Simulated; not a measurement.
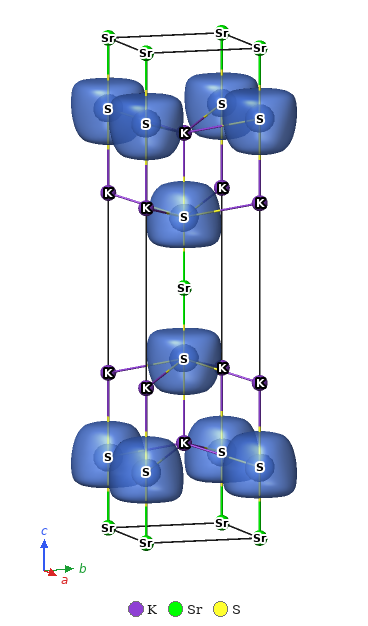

Figure 1: K2SrS2. Isosurface of the electron localisation function at 0.7 (blue), seen slightly off an axis. Core shells and regions of very low density are left out. Sticks mark near contacts.

Space group I4/mmm; a cell that goes back to a database of computed crystals (as listed there, or changed since), not necessarily the ambient phase; started from the K2NiO2-139 prototype, which need not be the ambient phase.

All numbers below come from an electronic-structure code, DFT, r2SCAN+rVV10, plane waves, PAW.

Core electrons are frozen (PAW), and the valence fields are smoothed inside the atomic spheres.

```
K Sr S
1.0
     4.50877    0.00000    0.00000
     0.00000    4.50877    0.00000
     0.00000    0.00000   18.62684
K Sr S
4 2 4
Direct
  0.50000 0.50000 0.18355
  0.00000 0.00000 0.68355
  0.00000 0.00000 0.31645
  0.50000 0.50000 0.81645
  0.00000 0.00000 0.00000
  0.50000 0.50000 0.50000
  0.00000 0.00000 0.14460
  0.50000 0.50000 0.64460
  0.50000 0.50000 0.35540
  0.00000 0.00000 0.85540
```

Identify the bonds, lone pairs and shells in this picture.

Answer. The ELF exceeds this value in four regions wrapped around S (the valence shell of each), counted in one cell of 10 atoms. Regions shared between cells count once. Along the contacts the grid gives the following. Sr–S (2.69 Å): the ELF peaks at about 0.85 in the valence shell of S, 0.9 Å from its nucleus, and is about 0.20 at the midpoint: a largely ionic contact. K–S (3.20 Å): the ELF peaks at about 0.90 in the valence shell of S, 0.9 Å from its nucleus, and drops to about 0.05 between the two atoms; an ionic contact with no shared pair.

The r2SCAN+rVV10 relaxation behind this (5 atoms in its input) needed 2.2 min (wall time) on 2 threads of Arm Neoverse V2, with a peak memory of 1.3 GiB. Command: `dft run input.yaml --threads 2 --pin off --max-ram 2211MiB --backend cpu --events-out ev --progress --plain --runs-dir out`. The host was shared, so the time is rough. The program was a development build.
